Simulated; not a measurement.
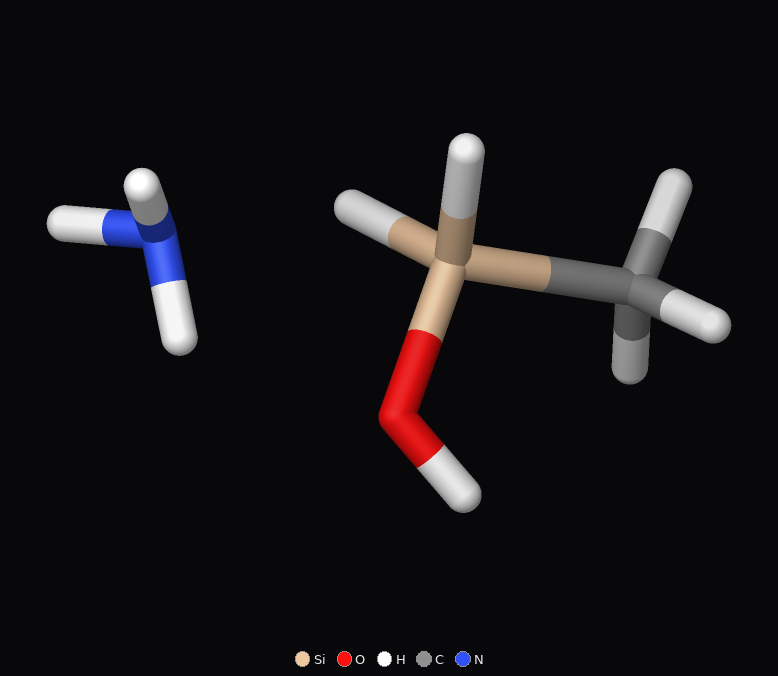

Computed geometry: PBE0-D4/def2-TZVP optimisation. Properties computed with RKS PBE0-D4/def2-TZVP.

### What is the dispersion correction?

−16.6 kJ/mol.

### Give the dipole moment at this level.

1.09 D.

The PBE0-D4/def2-TZVP run behind this (13 atoms in its input) took 87 s of wall time on 4 threads of Arm Neoverse V1. The host was shared, and the program was a development build.
